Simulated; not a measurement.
# Atoms in IF

IF, orthorhombic, space group Pnma (No. 62); a = 3.924 Å, b = 7.444 Å and c = 7.757 Å. Cell and atoms were relaxed with PBEsol.

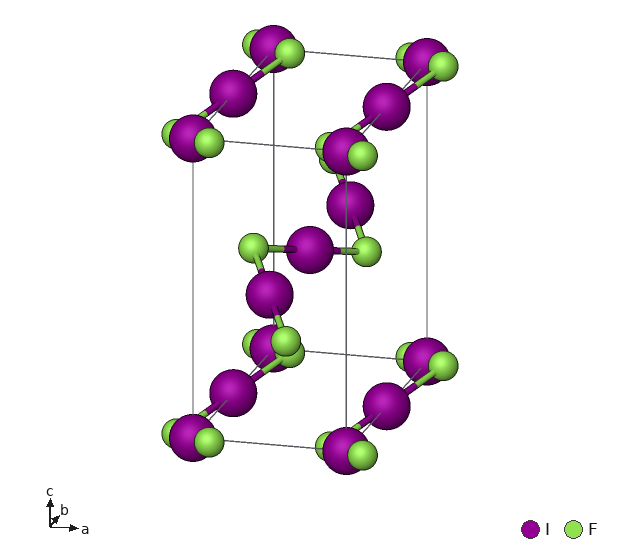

The frame is the conventional cell. Atoms beyond the cell are drawn where they complete the neighbours of those inside.

Each I has two F neighbours, 2.15 Å away, in a straight line. Each F is bound to two I. The bonds drawn link the atoms into chains.

With 4 formula units in a cell of 226.6 Å³ the density is 4.28 g/cm³. This arrangement was built for the calculation; it isn't taken from a measured crystal.

Run time: 3.7 min on 8 threads of Arm Neoverse V2, shared host (cell relaxation, PBEsol, IF, 8 atoms, k-mesh 8×4×4, cutoff 1142.9 eV).
